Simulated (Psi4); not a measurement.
# U-wB97X-V/def2-SVP (core potential) run of CH2NOSn (SMILES O=C=[N][SnH2])

Aim: the energy change on altering one bond length of CH2NOSn at U-wB97X-V/def2-SVP (core potential), from 2 runs. 

Program for the calculation: Psi4 1.11.

1 further run of the same task is left out (set aside as unsound or not needed).

### Step 1. The molecule

The species is CH2NOSn (6 atoms), meant as a doublet with charge 0. As SMILES, `O=C=[N][SnH2]`. Geometry: relaxed at PBE0-D4/def2-TZVP.

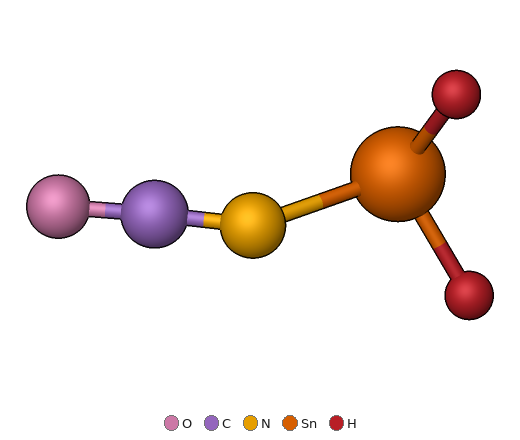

The structure, seen from a chosen angle (oxygen pink, carbon purple, nitrogen amber, tin orange, hydrogen red).

### Step 2. A single-point energy at U-wB97X-V/def2-SVP (core potential)

job.in

```
memory 1600 MB

molecule geom {
  0 2
  O      1.570300    -2.129800     1.227400
  C      1.069400    -1.201300     0.724700
  N      0.608600    -0.217300     0.215700
  Sn    -1.068500     0.526400    -0.649600
  H     -0.474600     1.299100    -2.067100
  H     -1.663100     1.659000     0.502600
  symmetry c1
  no_reorient
  no_com
}

set basis def2-SVP
set reference uks
set puream true
set e_convergence 1e-09
set d_convergence 1e-08
set scf_type pk
set dft_radial_points 99
set dft_spherical_points 590
set maxiter 100

e_tot, wfn = energy("wb97x-v", return_wfn=True)
print_variables()
```

Command:

```bash
$ psi4 -i job.in -o job.out -n 1
```

job.out:

```text
[...]
    !!!  WARNING: ECP capability is in beta. Please check occupations closely.  !!!
[...]
  Running in c1 symmetry.
[...]
  Nuclear repulsion =  157.383906890994979
[...]
  Multiplicity = 2
[...]
  Nalpha       = 23
  Nbeta        = 22
[...]
    Number of basis functions: 78
[...]
   @UKS iter   1:  -383.16505884405177   -1.92801e+00   8.43394e-03 DIIS/ADIIS
[...]
   @UKS iter  14:  -383.34654406891337   -7.73070e-12   6.22733e-09 DIIS
[...]
   @S^2 Observed:                7.527701954E-01
[...]
    Orbital Energies [Eh]
    ---------------------
    Alpha Occupied:
       1A    -19.250314     2A    -14.424619     3A    -10.408741
       4A     -5.238199     5A     -3.587724     6A     -3.585653
       7A     -3.581947     8A     -1.210423     9A     -1.177441
      10A     -1.169877    11A     -1.169431    12A     -1.165936
      13A     -1.165389    14A     -1.034243    15A     -0.691440
      16A     -0.602172    17A     -0.569003    18A     -0.567260
      19A     -0.530399    20A     -0.458598    21A     -0.413759
      22A     -0.384510    23A     -0.317767
    Alpha Virtual:
      24A      0.056340    25A      0.100933    26A      0.108239
[...]
  @UKS Final Energy:  -383.34654406891337
   => Energetics <=
    Nuclear Repulsion Energy =            157.3839068909949788
    One-Electron Energy =                -918.5520113730499361
    Two-Electron Energy =                 405.1819181833325842
    DFT Exchange-Correlation Energy =     -27.5371063680187476
    Empirical Dispersion Energy =           0.0000000000000000
    VV10 Nonlocal Energy =                  0.1767485978277927
    Total Energy =                       -383.3465440689133743
[...]
 Multipole Moments:
 ------------------------------------------------------------------------------------
     Multipole            Electronic (a.u.)      Nuclear  (a.u.)        Total (a.u.)
 ------------------------------------------------------------------------------------
 L = 1.  Multiply by 2.5417464519 to convert [e a0] to [Debye]
 Dipole X            :          3.4861933           -4.5461141           -1.0599208
 Dipole Y            :         21.7774755          -21.2186008            0.5588747
 Dipole Z            :         -0.2652723           -0.3371271           -0.6023995
 Magnitude           :                                                    1.3411406
[...]
```

It took 59 s on 1 thread of Intel Xeon 6975P-C (Granite Rapids), shared host; peak memory 0.93 GiB.

### Step 3. The distorted shape, same level

run.py

```python
import numpy as np
from ase.calculators.psi4 import Psi4
from ase import Atoms

mol = Atoms(['O', 'C', 'N', 'Sn', 'H', 'H'], positions=[
    [1.392116, -2.361628, 1.652683],
    [0.891216, -1.433128, 1.149983],
    [0.430416, -0.449128, 0.640983],
    [-1.246684, 0.294572, -0.224317],
    [-0.474600, 1.299100, -2.067100],
    [-1.841284, 1.427172, 0.927883],
])
calc = Psi4(atoms=mol, method='wb97x-v', basis='def2-SVP', memory='1600MB', num_threads=1, charge=0, multiplicity=2, label='psi4-calc', reference='uks')
calc.psi4.set_options({'puream': True, 'e_convergence': 1e-09, 'd_convergence': 1e-08, 'scf_type': 'pk', 'dft_radial_points': 99, 'dft_spherical_points': 590, 'maxiter': 100})
mol.calc = calc

print(f'energy: {mol.get_potential_energy():.6f} eV')
```

Command:

```bash
$ python run.py
```

psi4-calc.dat:

```text
[...]
    !!!  WARNING: ECP capability is in beta. Please check occupations closely.  !!!
[...]
  Running in c1 symmetry.
[...]
  Nuclear repulsion =  155.524930531524546
[...]
  Multiplicity = 2
[...]
  Nalpha       = 23
  Nbeta        = 22
[...]
    Number of basis functions: 78
[...]
   @UKS iter   1:  -383.13505751162921   -1.95692e+00   8.27277e-03 DIIS/ADIIS
[...]
   @UKS iter  17:  -383.31245630435745   -1.93268e-12   6.73686e-09 DIIS
[...]
   @S^2 Observed:                7.731631471E-01
[...]
    Orbital Energies [Eh]
    ---------------------
    Alpha Occupied:
       1A    -19.255761     2A    -14.430442     3A    -10.414760
       4A     -5.247526     5A     -3.597425     6A     -3.594686
       7A     -3.590721     8A     -1.215622     9A     -1.185030
      10A     -1.178796    11A     -1.176671    12A     -1.174523
      13A     -1.172972    14A     -1.040284    15A     -0.686994
      16A     -0.605861    17A     -0.573601    18A     -0.571712
      19A     -0.526035    20A     -0.436656    21A     -0.416873
      22A     -0.387239    23A     -0.325016
    Alpha Virtual:
      24A      0.022815    25A      0.058890    26A      0.101235
[...]
  @UKS Final Energy:  -383.31245630435745
   => Energetics <=
    Nuclear Repulsion Energy =            155.5249305315245465
    One-Electron Energy =                -914.6110812663379193
    Two-Electron Energy =                 403.0864651952447275
    DFT Exchange-Correlation Energy =     -27.4898097806417532
    Empirical Dispersion Energy =           0.0000000000000000
    VV10 Nonlocal Energy =                  0.1770390158529237
    Total Energy =                       -383.3124563043574540
[...]
 Multipole Moments:
 ------------------------------------------------------------------------------------
     Multipole            Electronic (a.u.)      Nuclear  (a.u.)        Total (a.u.)
 ------------------------------------------------------------------------------------
 L = 1.  Multiply by 2.5417464519 to convert [e a0] to [Debye]
 Dipole X            :        -40.2995619           39.1709152           -1.1286467
 Dipole Y            :         28.8418963          -28.4621978            0.3796985
 Dipole Z            :        -24.2833676           24.0436962           -0.2396714
 Magnitude           :                                                    1.2146838
[...]
```

Standard output:

```text
energy: -10430.463216 eV
```

Run time: 69 s. Hardware: 1 thread of Intel Xeon 6975P-C (Granite Rapids), shared host; peak memory 0.91 GiB.

### Step 4. Results

At U-wB97X-V/def2-SVP (core potential):

```
                                                          quantity          value
                                         first shape: total energy  -383.34654 Eh
                                        first shape: dipole moment         3.41 D
                   first shape: HOMO energy (highest over α and β)       -8.65 eV
                    first shape: LUMO energy (lowest over α and β)       -1.83 eV
                                                 first shape: ⟨S²⟩          0.753
                                     distorted shape: total energy  -383.31246 Eh
                                    distorted shape: dipole moment         3.09 D
               distorted shape: HOMO energy (highest over α and β)       -8.84 eV
                distorted shape: LUMO energy (lowest over α and β)       -2.19 eV
                                             distorted shape: ⟨S²⟩          0.773
energy change with the Sn4–H5 bond stretched from 1.720 to 2.236 Å       0.928 eV
```

What this shows: With the Sn4–H5 bond stretched from 1.720 to 2.236 Å the energy rises by 0.93 eV (89.5 kJ/mol). The first shape isn't relaxed at this level, so the change isn't measured from a minimum.
